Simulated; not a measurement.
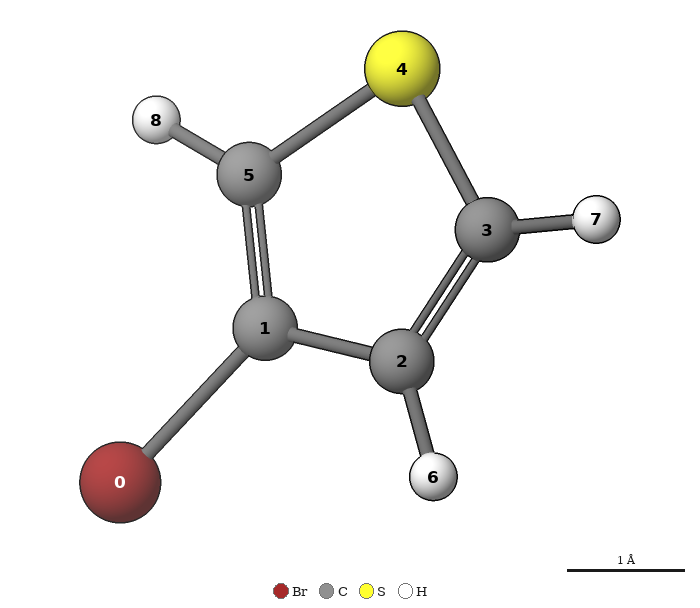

The structure as it stands in the input. Atoms are numbered from 0, in the order of the input.

Input:

```yaml
crystal:
  periodic: [false, false, false]
  atoms:
    - {symbol: Br, position_ang: [0.106446, 0.300246, 2.732032]}
    - {symbol: C, position_ang: [-0.027919, 0.215713, 0.863020]}
    - {symbol: C, position_ang: [0.491209, -0.861316, 0.104476]}
    - {symbol: C, position_ang: [0.265622, -0.685613, -1.226817]}
    - {symbol: S, position_ang: [-0.565333, 0.769092, -1.542347]}
    - {symbol: C, position_ang: [-0.630028, 1.177645, 0.110969]}
    - {symbol: H, position_ang: [1.000788, -1.711866, 0.534126]}
    - {symbol: H, position_ang: [0.546597, -1.339025, -2.038418]}
    - {symbol: H, position_ang: [-1.098881, 2.088824, 0.445959]}
basis:
  gaussian: {orbitals: "6-31G*"}
hamiltonian: {xc: {name: r2SCAN}}
md: {timestep: 1 fs, n_steps: 30, ensemble: nvt_nose_hoover, temperature: 1000, initial_velocities: maxwell_boltzmann, seed: 710}
```

Command:

```sh
dft run in.yaml --threads 4 --pin off --events-out ev --progress --plain --max-ram 10444MiB
```

What the program printed (its end):

```
mean field -85065.07181288 eV, -3126.0837299466 hartree, gradient 1.2e-5 eV, S^2 0.000000; 1 other end points of the search recorded, 0 dependent functions left out
the calculation of the forces begins
reference -85065.07182135 eV, -3126.0837302580 hartree; 39, 39 occupied and 81, 81 virtual orbitals, 1344 factors
md step    30: t =    30.00 fs  T =   464.9 K  F+E_penalty+E_count = -85065.07181288 eV  E_kin = 0.420676 eV  conserved = -85064.67030964 eV  (58 SCF iters)
Total energy: -85065.07182135 eV, -3126.0837302580 hartree
Atom 0 at     0.097768     0.291912     2.777138 Å, force    -0.074738     0.059060    -1.192006 eV/Å
Atom 1 at     0.008100     0.245378     0.797985 Å, force     0.699965    -0.045637     2.497843 eV/Å
Atom 2 at     0.560864    -0.825411     0.097543 Å, force    -0.997057    -1.105792    -2.221760 eV/Å
Atom 3 at     0.254724    -0.759267    -1.261368 Å, force     0.034762     1.989729    -0.154006 eV/Å
Atom 4 at    -0.622443     0.765418    -1.588204 Å, force     1.055572    -0.688953    -0.129114 eV/Å
Atom 5 at    -0.511794     1.247611     0.061854 Å, force    -1.480666     0.631967    -0.503959 eV/Å
Atom 6 at     0.796291    -1.806610     0.436321 Å, force     0.927222    -0.369185     0.967305 eV/Å
Atom 7 at     0.734373    -1.208522    -2.141976 Å, force    -0.484818    -0.401018     0.595584 eV/Å
Atom 8 at    -1.115980     2.093136     0.384774 Å, force     0.319758    -0.070171     0.140112 eV/Å
Dipole moment:    -0.016772    -0.085435    -0.334476 e Å
```

The run converged.

Time and hardware: the run behind this (9 atoms in its input) needed 1.7 min on 4 threads of Arm Neoverse V1. The host was shared, and the program was a development build.
